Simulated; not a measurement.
**Au-Pt-Au stack of (100) layers: electron–phonon coupling and resistivity**

Wanted: the electron–phonon coupling λ, α²F(ω) and the phonon-limited resistivity of Au-Pt-Au stack of (100) layers, on meshes from cheap to dear.

Method: DFT PBE, scalar-relativistic, plane waves, PAW; PAW set soft_1.

## (1) Starting point

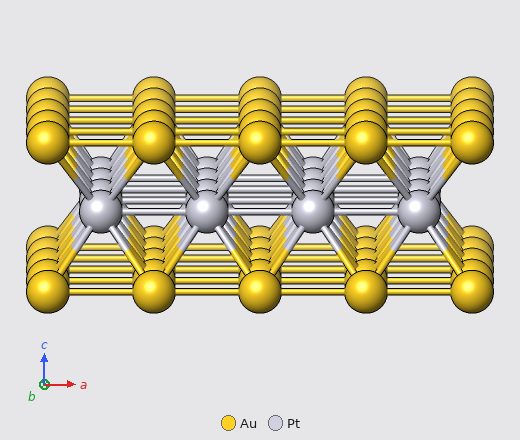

Start, viewed nearly edge on; gold yellow, platinum light grey. 4×4×1 cells are drawn. Some periodic images of atoms are drawn too.

The cell holds 3 atoms: 2 Au and 1 Pt. Its edges and angles: a = 2.772 Å, b = 2.772 Å, c = 14.920 Å, α = 90.0°, β = 90.0°, γ = 90.0°. Vacuum lies along c.

## (2) Rough relaxation

The start is far from rest, so a relaxation with loose thresholds does the first part.

Input file input.yaml:

```yaml
crystal:
  lattice:
    - [2.77186, 0.0, 0.0]
    - [0.0, 2.77186, 0.0]
    - [0.0, 0.0, 14.92]
  atoms:
    - { symbol: Au, position: [0.0, 0.0, 0.36863271] }
    - { symbol: Pt, position: [0.5, 0.5, 0.5] }
    - { symbol: Au, position: [0.0, 0.0, 0.63136729] }
  periodic: [true, true, false]
kpoints:
  mp_grid: { grid: [8, 8, 1] }
hamiltonian:
  xc: pbe
  pseudopotentials: { kind: paw, paw: { folder: soft_1 } }
scf:
  occupations: { method: gaussian, width: 0.1 }
output:
  forces: true
  stress: true
  eigenvalues: true
relax:
  adjacent_minimum: "off"
  f_tol: 0.05
  max_steps: 80
  cell: { stress_2d_tol: 0.02 }
```

Run with:

```console
$ dft run input.yaml --threads 4 --pin off --max-ram 12288MiB --backend cpu --events-out ev --progress --plain --runs-dir out
```

Numbers of over 12 decimals in the logs are rounded to 6 here.

What it wrote:

```text
Warning: crystal.periodic: the lattice vector that does not repeat stood 0.000° off the slab's normal, 14.920 Å along it as the deck builds it. The run solves the slab on a vector along the normal, 31.640 Å long, with every atom where it was (on the deck's vector they left 11.00 Å outside them, and the widest stretch free of ions among them is 1.96 Å). A fractional position that the run reports is one of the run's ce [...]
The last accepted step is kept in <dir> (removed where the run ends without a failure and the disk answers)
crystal.periodic: the lattice vector that does not repeat stood 0.000° off the slab's normal, 14.920 Å along it as the deck builds it. The run solves the slab on a vector along the normal, 31.640 Å long, with every atom where it was (on the deck's vector they left 11.00 Å outside them, and the widest stretch free of ions among them is 1.96 Å). A fractional position that the run reports is one of the run's cell, which [...]
Engine: dft, aarch64-unknown-linux-gnu
Pseudopotentials: kind: paw
Pseudopotential: Au, paw, valence charge 19, recommended cutoff 420 eV (normal), soft_1/Au.paw
Pseudopotential: Pt, paw, valence charge 18, recommended cutoff 420 eV (normal), soft_1/Pt.paw
Functional definition: PBE
  parameter kappa = 0.804
  parameter beta = 0.066725
  exchange = pbe_x(kappa = kappa, mu = beta*pi^2/3)
  correlation = pbe_c(beta = beta)
Crystal: 3 atoms, lattice volume = 243.097 Å³
Basis set: ecut = 420 eV, 4845 PW (Γ), exchange–correlation on 40×40×432 points (8 copies of the dense FFT grid, shifted against one another)
Bands: 34, of which v1, the nominal top of the filled ones, is band 28 counted from 1 (27 counted from 0)
Symmetry: 16 space group operations
Space group: P4/mmm (ITA 123), of the structure as read, at distance tolerance 6.2e-5 Å
k-points: 15 of 64
Non-local potential: Au, projectors of the file, l = 0: 3, l = 1: 2, l = 2: 2, l = 3: 1
Non-local potential: Pt, projectors of the file, l = 0: 3, l = 1: 2, l = 2: 2, l = 3: 1
PAW form: soft (Blöchl's): semilocal exchange-correlation on the pseudo side does not see the compensation charge
PAW one-centre angular grid: Au, 590 points (default); XC on 64 Gauss nodes
PAW one-centre angular grid: Pt, 590 points (default); XC on 64 Gauss nodes
Initial density: superposition of atomic densities (neutral atoms: chi_scale 0, normalization atom)
Initial wavefunctions: pseudopotential atomic-orbital guess
Functional: x = pbe(κ = 0.804, μ = 0.219515), c = pbe(β = 0.066725)
SCF iter   1: F=—  HF=-38826.644267 eV  |F-HF|=—  |Δ(HF+E_count)|=         —  Δρ=3.11e-2  dr2=3.03e0  ethr=3.10e-3  ⟨swp⟩=14.3  Hψ=3860  notcnv=0
preconditioner: auto → LDOS  [metal: Δε(μ)=0.088 eV  Ē_g=8.200 eV  σ=0.100 eV  W_gap=0.45  n_scr=20 (ndim 8)  ℏωp=13.5 eV  f_vac=0.756  D(μ)=2.68/eV (n_scr^D=14)  β→1.0]
SCF iter   2: F=—  HF=-38826.528463 eV  |F-HF|=—  |Δ(HF+E_count)|=   1.16e-1  Δρ=2.82e-2  dr2=2.00e0  ethr=3.10e-3  ⟨swp⟩=3.5  Hψ=1397  notcnv=0  defer=18
SCF iter   3: F=—  HF=-38825.907308 eV  |F-HF|=—  |Δ(HF+E_count)|=   6.21e-1  Δρ=5.63e-3  dr2=1.71e-1  ethr=3.10e-3  ⟨swp⟩=3.1  Hψ=1237  notcnv=0  defer=20
SCF iter   4: F=—  HF=-38825.893277 eV  |F-HF|=—  |Δ(HF+E_count)|=   1.40e-2  Δρ=2.91e-3  dr2=6.65e-2  ethr=3.06e-4  ⟨swp⟩=3.1  Hψ=1252  notcnv=0  defer=20
SCF iter   5: F=—  HF=-38825.883869 eV  |F-HF|=—  |Δ(HF+E_count)|=   9.41e-3  Δρ=9.97e-4  dr2=3.99e-3  ethr=1.19e-4  ⟨swp⟩=2.7  Hψ=785  notcnv=0  defer=20
SCF iter   6: F=—  HF=-38825.883404 eV  |F-HF|=—  |Δ(HF+E_count)|=   4.64e-4  Δρ=2.71e-4  dr2=1.97e-4  ethr=7.13e-6  ⟨swp⟩=3.5  Hψ=1146  notcnv=0  defer=20
SCF iter   7: F=—  HF=-38825.883563 eV  |F-HF|=—  |Δ(HF+E_count)|=   1.58e-4  Δρ=5.32e-5  dr2=1.95e-5  ethr=3.52e-7  ⟨swp⟩=3.4  Hψ=1205  notcnv=0  defer=20
SCF iter   8: F=—  HF=-38825.883566 eV  |F-HF|=—  |Δ(HF+E_count)|=   3.45e-6  Δρ=2.24e-5  dr2=2.19e-6  ethr=3.49e-8  ⟨swp⟩=3.2  Hψ=994  notcnv=0  defer=20
SCF iter   9: F=—  HF=-38825.883567 eV  |F-HF|=—  |Δ(HF+E_count)|=   3.64e-7  Δρ=4.74e-6  dr2=2.89e-7  ethr=3.92e-9  ⟨swp⟩=3.3  Hψ=1066  notcnv=0  defer=20
iter 10 did not close the SCF: its close was put off until two iterations running show no level that it waits for move by more than its bar (scf_convergence_deferred on its scf_iter line)
SCF iter  10: F=-38825.883567 eV  HF=-38825.883567 eV  |F-HF|=3.35e-9  |Δ(HF+E_count)|=   2.21e-8  Δρ=1.44e-6  dr2=1.68e-8  ethr=1.79e-10  ⟨swp⟩=20.7  Hψ=3429  notcnv=0
SCF iter  11: F=-38825.883567 eV  HF=-38825.883567 eV  |F-HF|=1.06e-9  |Δ(HF+E_count)|=   1.43e-8  Δρ=1.79e-7  dr2=1.45e-10  ethr=3.00e-11  ⟨swp⟩=6.5  Hψ=1962  notcnv=0
SCF 1 converged in 11 iterations: F = -38825.883567 eV  dr2 = 1.45e-10
  greatest PAW one-centre occupation: 1.000 electrons in one spin orbital (limit 2), on the Au atom at site 2 (counted from 0), in its partial waves of l = 0
relax step   1: F+E_penalty+E_count = -38825.88356661 eV  Δ(F+E_penalty+E_count) = +0.000e0 eV  max|allowed force component| = 1.094e0 eV/Å  Δτ_max = 0.0000 Å  P = +7.628 N/m  Ω = 243.097 Å³  fix = [c, alpha, beta]  reactions: c +0.000 N/m  (11 SCF iters, dr2 threshold 1.00e-7 eV, accepted)
Crystal: 3 atoms, lattice volume = 251.398 Å³
Basis set: ecut = 420 eV, 4965 PW (Γ), exchange–correlation on 40×40×432 points (8 copies of the dense FFT grid, shifted against one another)
Initial density: handed on by an earlier stage of this run
Initial wavefunctions: those handed on with the density
iter 1 solved again at ethr=1.99e-4 eV; its pass at ethr=3.10e-3 eV (dr2=1.12e-1 eV) is discarded
SCF iter   1: F=—  HF=-38826.025486 eV  |F-HF|=—  |Δ(HF+E_count)|=         —  Δρ=6.34e-3  dr2=1.10e-1  ethr=1.99e-4  ⟨swp⟩=2.9  Hψ=3743  notcnv=0
preconditioner: auto → LDOS  [metal: Δε(μ)=0.060 eV  Ē_g=7.940 eV  σ=0.100 eV  W_gap=0.32  n_scr=20 (ndim 8)  ℏωp=13.2 eV  f_vac=0.744  D(μ)=2.62/eV (n_scr^D=12)  β→1.0]
SCF iter   2: F=—  HF=-38826.052627 eV  |F-HF|=—  |Δ(HF+E_count)|=   2.71e-2  Δρ=5.83e-3  dr2=2.78e-1  ethr=1.97e-4  ⟨swp⟩=3.0  Hψ=1196  notcnv=0  recentre
SCF iter   3: F=—  HF=-38826.000638 eV  |F-HF|=—  |Δ(HF+E_count)|=   5.20e-2  Δρ=1.41e-3  dr2=4.26e-3  ethr=1.97e-4  ⟨swp⟩=3.1  Hψ=1224  notcnv=0  defer=8
SCF iter   4: F=—  HF=-38826.001381 eV  |F-HF|=—  |Δ(HF+E_count)|=   7.43e-4  Δρ=4.79e-4  dr2=3.42e-4  ethr=7.60e-6  ⟨swp⟩=3.1  Hψ=1059  notcnv=0  defer=8
SCF iter   5: F=—  HF=-38826.001264 eV  |F-HF|=—  |Δ(HF+E_count)|=   1.17e-4  Δρ=1.35e-4  dr2=2.11e-5  ethr=6.11e-7  ⟨swp⟩=3.4  Hψ=1173  notcnv=0  defer=8
[...]
SCF iter   4: F=—  HF=-38826.045524 eV  |F-HF|=—  |Δ(HF+E_count)|=   1.17e-4  Δρ=2.11e-4  dr2=6.69e-5  ethr=9.09e-7  ⟨swp⟩=3.0  Hψ=1062  notcnv=0
SCF iter   5: F=—  HF=-38826.045495 eV  |F-HF|=—  |Δ(HF+E_count)|=   2.93e-5  Δρ=8.04e-5  dr2=8.56e-6  ethr=1.19e-7  ⟨swp⟩=3.7  Hψ=1248  notcnv=0
SCF iter   6: F=—  HF=-38826.045495 eV  |F-HF|=—  |Δ(HF+E_count)|=   1.94e-7  Δρ=3.85e-5  dr2=5.40e-6  ethr=1.53e-8  ⟨swp⟩=3.1  Hψ=1194  notcnv=0
SCF iter   7: F=—  HF=-38826.045493 eV  |F-HF|=—  |Δ(HF+E_count)|=   1.05e-6  Δρ=1.48e-5  dr2=6.61e-7  ethr=9.63e-9  ⟨swp⟩=3.3  Hψ=936  notcnv=0
iter 8 did not close the SCF: its close was put off until two iterations running show no level that it waits for move by more than its bar (scf_convergence_deferred on its scf_iter line)
SCF iter   8: F=-38826.045493 eV  HF=-38826.045493 eV  |F-HF|=6.37e-9  |Δ(HF+E_count)|=   7.34e-8  Δρ=1.42e-6  dr2=5.44e-9  ethr=5.36e-10  ⟨swp⟩=12.9  Hψ=2972  notcnv=0
SCF iter   9: F=-38826.045493 eV  HF=-38826.045493 eV  |F-HF|=1.23e-9  |Δ(HF+E_count)|=   7.88e-9  Δρ=5.08e-7  dr2=6.06e-10  ethr=9.72e-12  ⟨swp⟩=4.1  Hψ=2092  notcnv=0
SCF 3 converged in 9 iterations: F = -38826.045493 eV  dr2 = 6.06e-10
relax step   3: F+E_penalty+E_count = -38826.04549339 eV  Δ(F+E_penalty+E_count) = -4.424e-2 eV  max|allowed force component| = 7.744e-2 eV/Å  Δτ_max = 0.0732 Å  P = -0.215 N/m  Ω = 247.299 Å³  energy of the carried Pulay correction = -4.010e-4 eV  fix = [c, alpha, beta]  reactions: c -0.000 N/m  (9 SCF iters, dr2 threshold 3.00e-7 eV, accepted)
[...]
relax step   4: F+E_penalty+E_count = -38826.04733567 eV  Δ(F+E_penalty+E_count) = -1.842e-3 eV  max|allowed force component| = 2.678e-2 eV/Å  Δτ_max = 0.0137 Å  P = -0.453 N/m  Ω = 246.739 Å³  energy of the carried Pulay correction = -3.480e-4 eV  fix = [c, alpha, beta]  reactions: c -0.000 N/m  (8 SCF iters, dr2 threshold 3.00e-7 eV, accepted)
[...]
relax step   5: F+E_penalty+E_count = -38826.04934820 eV  Δ(F+E_penalty+E_count) = -2.013e-3 eV  max|allowed force component| = 7.954e-3 eV/Å  Δτ_max = 0.0221 Å  P = -0.201 N/m  Ω = 244.607 Å³  energy of the carried Pulay correction = -1.449e-4 eV  fix = [c, alpha, beta]  reactions: c -0.000 N/m  (8 SCF iters, dr2 threshold 2.65e-7 eV, accepted)
[...]
relax step   6: F+E_penalty+E_count = -38826.04949208 eV  Δ(F+E_penalty+E_count) = -1.439e-4 eV  max|allowed force component| = 1.186e-4 eV/Å  Δτ_max = 0.0022 Å  P = -0.008 N/m  Ω = 244.072 Å³  energy of the carried Pulay correction = -9.367e-5 eV  fix = [c, alpha, beta]  reactions: c -0.000 N/m  (7 SCF iters, dr2 threshold 5.20e-8 eV, accepted)
Initial wavefunctions: pseudopotential atomic-orbital guess (no wavefunctions were taken with the density)
iter 1 solved again at ethr=2.61e-6 eV; its pass at ethr=3.10e-3 eV (dr2=1.46e-3 eV) is discarded
SCF iter   1: F=—  HF=-38826.048375 eV  |F-HF|=—  |Δ(HF+E_count)|=         —  Δρ=6.39e-5  dr2=2.28e-7  ethr=2.61e-6  ⟨swp⟩=4.6  Hψ=5333  notcnv=0
eigensolver tolerance schedule: the retry pair's looser diagonalisation over-reported the residual by 6400.24 of it (diagonalisation noise at an unbounded share of the residual, at the tolerance the schedule requests for it); recorded, not acted on — ethr = c·dr2/N_el stays at c = 1.0e-1
preconditioner: auto → LDOS  [insulator: Δε(μ)=0.158 eV  Ē_g=8.186 eV  σ=0.100 eV  W_gap=0.55  n_scr=20 (ndim 8)  ℏωp=13.4 eV  f_vac=0.745  D(μ)=2.76/eV (n_scr^D=14)  ε∞_Penn≈3.7  β→1.0]
SCF iter   2: F=—  HF=-38826.049574 eV  |F-HF|=—  |Δ(HF+E_count)|=   1.20e-3  Δρ=3.32e-6  dr2=2.10e-8  ethr=4.08e-10  ⟨swp⟩=6.3  Hψ=2249  notcnv=0
SCF iter   3: F=—  HF=-38826.049574 eV  |F-HF|=—  |Δ(HF+E_count)|=   3.23e-7  Δρ=1.33e-6  dr2=6.99e-9  ethr=3.75e-11  ⟨swp⟩=3.4  Hψ=1149  notcnv=0
SCF iter   4: F=—  HF=-38826.049574 eV  |F-HF|=—  |Δ(HF+E_count)|=   3.15e-7  Δρ=2.68e-7  dr2=2.86e-10  ethr=1.25e-11  ⟨swp⟩=3.3  Hψ=1023  notcnv=0
SCF iter   5: F=—  HF=-38826.049574 eV  |F-HF|=—  |Δ(HF+E_count)|=   4.29e-9  Δρ=1.49e-7  dr2=8.23e-11  ethr=1.00e-12  ⟨swp⟩=2.9  Hψ=963  notcnv=0
SCF iter   6: F=—  HF=-38826.049574 eV  |F-HF|=—  |Δ(HF+E_count)|=   5.98e-9  Δρ=6.16e-8  dr2=1.85e-11  ethr=1.00e-12  ⟨swp⟩=1.7  Hψ=682  notcnv=0
SCF iter   7: F=—  HF=-38826.049574 eV  |F-HF|=—  |Δ(HF+E_count)|=   1.43e-9  Δρ=1.92e-8  dr2=3.00e-12  ethr=1.00e-12  ⟨swp⟩=1.3  Hψ=577  notcnv=0
SCF iter   8: F=-38826.049574 eV  HF=-38826.049574 eV  |F-HF|=1.46e-11  |Δ(HF+E_count)|=  2.91e-11  Δρ=3.14e-8  dr2=2.09e-12  ethr=1.00e-12  ⟨swp⟩=14.3  Hψ=3496  notcnv=0
SCF 7 converged in 8 iterations: F = -38826.049574 eV  dr2 = 2.09e-12
relax step   7: F+E_penalty+E_count = -38826.04957415 eV  Δ(F+E_penalty+E_count) = -8.206e-5 eV  max|allowed force component| = 1.400e-4 eV/Å  Δτ_max = 0.0000 Å  P = -0.014 N/m  Ω = 244.072 Å³  fix = [c, alpha, beta]  reactions: c -0.000 N/m  stress off target by 1.40e-2 N/m on what of the cell is left free  SCF on the basis re-selected at this cell (its energy is not comparable with the rows above)  (8 SCF iters)
basis re-selected at this cell: Δ(F+E_penalty+E_count) = -8.206e-5 eV, ΔP = -0.006 N/m vs the last step (what re-selecting the basis moved, of the pressure what is left beyond the Pulay correction that the steps carried, after the strain that the cell walked since its last selection, with what the two solves' SCF thresholds leave and, on support functions, any second-order correction that the steps lacked; it is no m [...]
SCF converged after 8 iterations
Free energy (F): -38826.049574 eV
Harris-Foulkes:  -38826.049574 eV  (|F-HF|=1.46e-11)
Internal energy: -38826.035799 eV  (E = F + TS)
E sigma→0 (E₀):  -38826.042687 eV
Entropy (-TS):   -0.013775 eV (-4.592 meV/atom)
Fermi energy:    -5.389504 eV
--- Per-component energies (eV) ---
  E_band       = -2000.151466
  E_kinetic    = 1752.631199
  E_local      = -220159.235705  (includes V_loc(G=0)·N_el)
  E_nonlocal   = 400.436630
  E_hartree    = 108954.023246
  E_xc         = -660.904960
  E_vxc        = -791.388394  (∫ρ·V_xc dr)
  E_paw        = -28947.533772  (= ΣΔE_a)
  E_vpaw       = -1110.645943  (= ΣTr[D̂ρ^β])
  E_aug_tail   = 0.004363  (compensation charges beyond the density's cutoff)
  E_ewald      = 99834.543200
  E_smearing   = -0.013775  (= −TS)
  E_closure    = 0.000000  (closes the sum)
  Σ components = -38826.049574   (vs F -38826.049574, Δ=0.00e0)
--- Forces (eV/Å), atoms counted from 1 ---
  atom   1  Au    -0.00000000     0.00000000     0.00014003
  atom   2  Pt    -0.00000000    -0.00000000     0.00000000
  atom   3  Au    -0.00000000     0.00000000    -0.00014003
  max |Σ_I F_I| component: 4.13e-28 eV/Å
--- 2D stress c σ (N/m, compression-positive) ---
       -0.013989      -0.000000      -0.000000
       -0.000000      -0.013989       0.000000
       -0.000000       0.000000      -0.000000
  P = ½ c Tr σ = -0.0140 N/m
--- Band table (eV; the first three rows and the last of 15) ---
  k-point 0: bands = [... 24 lower, -6.9660, -6.9021, -6.0310, -5.6600, -5.6600, -5.2438, -3.9429, -0.2620 (-0.2795°), ... 2 higher]
  k-point 1: bands = [... 24 lower, -7.1713, -7.1574, -6.2373, -5.6160, -5.4590, -5.4013, -2.8741, 0.0155 (0.0004°), ... 2 higher]
  k-point 2: bands = [... 24 lower, -7.5579, -7.1433, -6.4686, -5.8679, -5.6084, -4.2878, -1.1504, 0.7777 (0.7712°), ... 2 higher]
  k-point 14: bands = [... 24 lower, -5.7942, -5.7937, -4.0458, -1.6113, -1.6113, 1.3465, 1.3465, 1.5448, ... 2 higher]
  ° read free of the cell's end (the report's vacuum.weakly_bound_levels)
--- Relaxed structure (6 steps of the walk, 6 accepted, 1 SCFs on fresh bases) ---
  F+E_penalty+E_count = -38826.04957415 eV   max|allowed force component| = 1.400e-4 eV/Å   (the final SCF, on the basis selected at the relaxed cell)
  cell:  # Å, volume = 244.0717 Å³
    - [2.777413, 0, 0]
    - [0, 2.777413, 0]
    - [0, 0, 31.640000]
  atoms:
    - { symbol: Au, position: [0, 0, 0.168784] }
    - { symbol: Pt, position: [0.5, 0.5, 0.235777] }
    - { symbol: Au, position: [0, 0, 0.302771] }
```

Elapsed: 19 s, on 4 threads of Arm Neoverse V1, shared host; peak memory 0.62 GiB.

The steps of the relaxation:

```csv
step,energy less that of the first step (eV),largest force component (eV/Å),volume (Å³)
1,0.0000,1.0941,243.10
2,-0.1177,0.3867,251.40
3,-0.1619,0.0774,247.30
4,-0.1638,0.0268,246.74
5,-0.1658,0.0080,244.61
6,-0.1659,0.0001,244.07
7*,-0.1660,0.0001,244.07
```

Relaxation steps marked * repeat the geometry before them on a plane-wave basis chosen anew for their cell, so energy and pressure can jump there.

The run keeps the 16 symmetry operations that it works with, so distortions that break them were not tested.

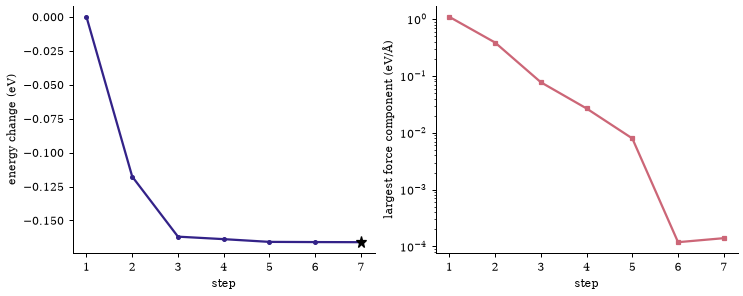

Energy and largest force along the relaxation. Stars mark steps on a basis chosen anew.

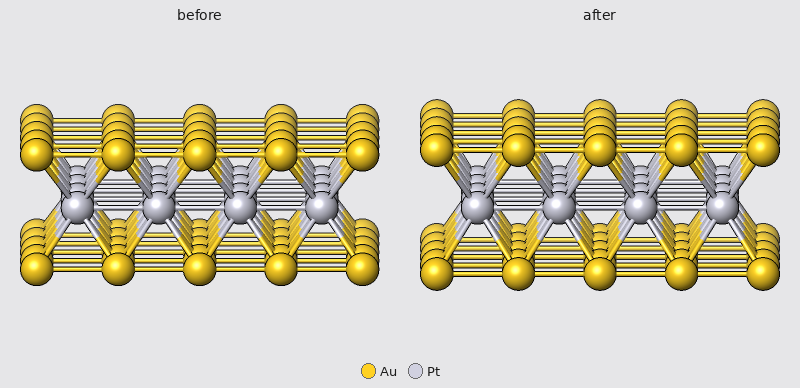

The structure before and after the relaxation, drawn at the same scale.

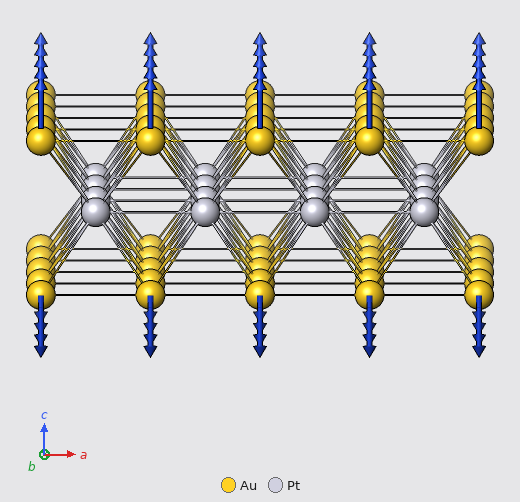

Displacements in the relaxation, exaggerated, measured against the changing cell; the longest in the cell stands for 0.16 Å. 4×4×1 cells are drawn. Some periodic images of atoms are drawn too.

```
cell as run  before  after  change
      a (Å)   2.772  2.777  +0.2 %
      b (Å)   2.772  2.777  +0.2 %
```

The atoms that moved most (Å, along periodic axes as changes of fractional coordinates times the final cell, across vacuum about the mean position):

```
atom     dx     dy      dz  length
 Au3  0.000  0.000   0.160   0.160
 Au1  0.000  0.000  -0.160   0.160
```

Final coordinates:

```xyz
3
Lattice="2.7774 0.0000 0.0000 0.0000 2.7774 0.0000 0.0000 0.0000 31.6400" Properties=species:S:1:pos:R:3
Au    0.0000    0.0000    5.3403
Pt    1.3887    1.3887    7.4600
Au    0.0000    0.0000    9.5797
```

Numbers from this step:

```
metallic on mesh  : yes
gap on the k-mesh : 0 eV
```

The relaxation ends with a largest force component of 1.4e-4 eV/Å.

## (3) Relaxing cell and atoms

Lattice constant and positions set the bands and the force constants, so the cell is relaxed first.

input.yaml, the sections that differ from step 2:

```yaml
crystal:
  lattice:
    - [2.7774132563, 0.0, 0.0]
    - [0.0, 2.7774132563, 0.0]
    - [0.0, 0.0, 31.6399998672]
  atoms:
    - { symbol: Au, position: [0.0, 0.0, 0.1687842393] }
    - { symbol: Pt, position: [0.5, 0.5, 0.2357774978] }
    - { symbol: Au, position: [0.0, 0.0, 0.3027707563] }
  periodic: [true, true, false]
kpoints:
  mp_grid: { grid: [10, 10, 1] }
relax:
  adjacent_minimum: "off"
  f_tol: 0.005
  max_steps: 80
  cell: { stress_2d_tol: 0.02 }
# hamiltonian, scf, output: as in step 2
```

What it wrote:

```text
[the first part of the log is left out]
  E_paw        = -28947.475029  (= ΣΔE_a)
  E_vpaw       = -1110.589813  (= ΣTr[D̂ρ^β])
  E_aug_tail   = 0.004342  (compensation charges beyond the density's cutoff)
  E_ewald      = 100618.634067
  E_smearing   = -0.009220  (= −TS)
  E_closure    = 0.000000  (closes the sum)
  Σ components = -38826.087437   (vs F -38826.087437, Δ=0.00e0)
--- Forces (eV/Å), atoms counted from 1 ---
  atom   1  Au     0.00000000     0.00000000     0.00017979
[...]
0.000000       0.000000       0.000000
  P = ½ c Tr σ = -0.0029 N/m
--- Band table (eV; the first three rows and the last of 21) ---
[...]
° read free of the cell's end (the report's vacuum.weakly_bound_levels)
--- Relaxed structure (4 steps of the walk, 3 accepted, 1 SCFs on fresh bases) ---
[...]
cell:  # Å, volume = 241.1933 Å³
    - [2.760987, 0, 0.0]
    - [0, 2.760987, 0.0]
    - [0.0, 0.0, 31.6399998672]
  atoms:
    - { symbol: Au, position: [0, 0, 0.167875] }
    - { symbol: Pt, position: [0.500000, 0.500000, 0.2357774978] }
    - { symbol: Au, position: [0, 0, 0.303680] }
```

Run time: 20 s. Hardware: 4 threads; peak memory 0.64 GiB; 74 s of CPU time.

Step by step:

```csv
step,energy less that of the first step (eV),largest force component (eV/Å),volume (Å³)
1,0.0000,0.0434,244.07
2,-0.0028,0.0270,241.88
3,-0.0027,0.0387,240.24
4,-0.0032,0.0002,241.19
5,-0.0029,0.0002,241.19
```

The log counts 1 steps on a newly chosen plane-wave basis, not all of them marked here; energy and pressure can jump at such steps. Relaxation step 3 was tried and not accepted.

```
cell as run  before  after  change
      a (Å)   2.777  2.761  -0.6 %
      b (Å)   2.777  2.761  -0.6 %
```

The atoms that moved most (Å, along periodic axes as changes of fractional coordinates times the final cell, across vacuum about the mean position):

| atom | dx | dy | dz | length |
| --- | --- | --- | --- | --- |
| Au1 | 0.000 | 0.000 | -0.029 | 0.029 |
| Au3 | 0.000 | 0.000 | 0.029 | 0.029 |

Final coordinates:

```xyz
3
Lattice="2.7610 0.0000 0.0000 0.0000 2.7610 0.0000 0.0000 0.0000 31.6400" Properties=species:S:1:pos:R:3
Au    0.0000    0.0000    5.3116
Pt    1.3805    1.3805    7.4600
Au    0.0000    0.0000    9.6084
```

The relaxation ends with a largest force component of 1.8e-4 eV/Å.

[end of part 1 of 4]

[Logs are printed without paths, hosts, clocks, repeated set-up lines and the standing remarks that a program may print on its own settings, such as how far it seeks lower states.]

[Hosts, paths, dates, database ids (printed as entryN), source tags and the programs' standing remarks are cut or masked in the printed files.]
